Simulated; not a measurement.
# Infrared lines of ScAlN₂

ScAlN₂, tetragonal, space group P4̄m2 (No. 115); a = 3.278 Å and c = 4.679 Å. Zone-centre modes computed with PBE by linear response (a plane-wave cutoff of 420 eV and 8 × 8 × 6 k-points), at the computed lattice constants. Each line is drawn with a width of 6 cm⁻¹, chosen for the plot; the lines are those of transverse modes, and the longitudinal ones of polar modes lie higher.

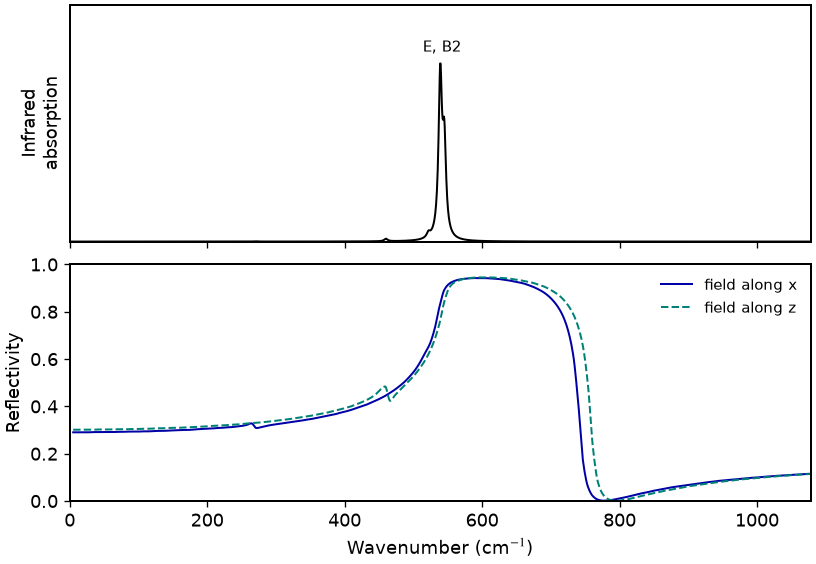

Of the 12 modes at the zone centre three are acoustic. The other 9 lie at six frequencies. In the infrared spectrum the E mode at 539.1 cm⁻¹ is the strongest. With the field along x more than 80 % of the light is reflected from about 535 to 715 cm⁻¹: the reststrahlen band. The reflectivity treats each mode as an oscillator whose damping is assumed to be 2 % of its frequency.

```
frequency (cm⁻¹)  modes  symmetry  infrared (strongest = 100)
           270.1      2         E                         0.2
           460.0      1        B2                         1.6
           521.9      2         E                         3.0
           539.1      2         E                         100
           545.0      1        B2                          56
           642.8      1        A1                           0
```

This is a hypothetical crystal: its structure was drawn up for calculations, not measured.

Cost of the run (DFPT phonons, PBE, ScAlN2, 4 atoms, k-mesh 8×8×6, cutoff 420 eV): 66 s of wall time on 2 threads of Arm Neoverse V2, shared host.
